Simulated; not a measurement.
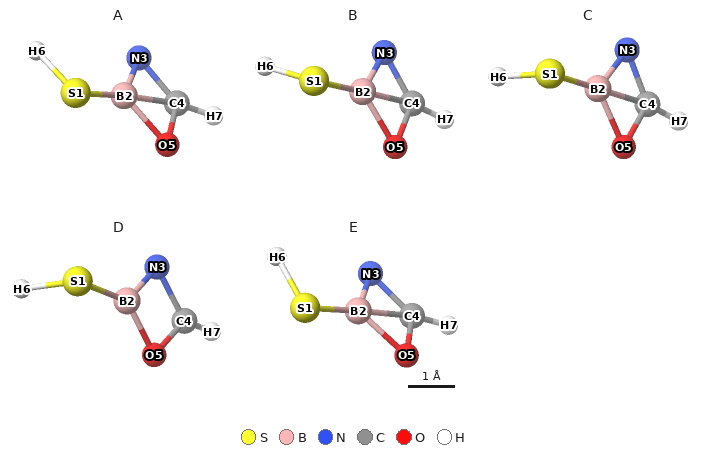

5 geometries from one relaxation of CH2BNOS, in shuffled order. Style: ball-and-stick. Shown from a free direction.

The run prepares an end point of a later path (torsion) calculation, from a guessed geometry.

Level of theory: RKS PBE/def2-SVP. (no spin polarisation; force threshold 0.015 eV/Å; at most 40 steps)

Q: Order the frames from highest to lowest energy.

A: D, C, B, A, E. They are steps 0, 3, 5, 7, 12, at +246.9 kJ/mol, +56.6 kJ/mol, +41.0 kJ/mol, +8.83 kJ/mol relative to the last. The atom that moves furthest after the best rigid fit is H6 (0.83 Å). By element the largest moves are H 0.83 Å, S 0.63 Å, N 0.56 Å, O 0.43 Å, B 0.27 Å, C 0.23 Å. Among the contacts that change: B2–C4 2.073 → 1.771 Å, N3–C4 1.405 → 1.292 Å, S1–H6 1.446 → 1.363 Å, C4–H7 1.044 → 1.111 Å. Among the angles between lasting bonds that change: N3–C4–O5 88.8° → 108.7°, O5–C4–H7 136.0° → 118.8°, B2–O5–C4 92.7° → 76.7°. Groups turn about S1–B2 by about 90°. The energy falls by 246.9 kJ/mol in 11 accepted moves (12 points after the start). Largest force component: 9.4 eV/Å at the start, 0.014 eV/Å at the end. The line search rejected the trial step at point 2 of the run. The run took of the order of 40 core-seconds on a shared host.
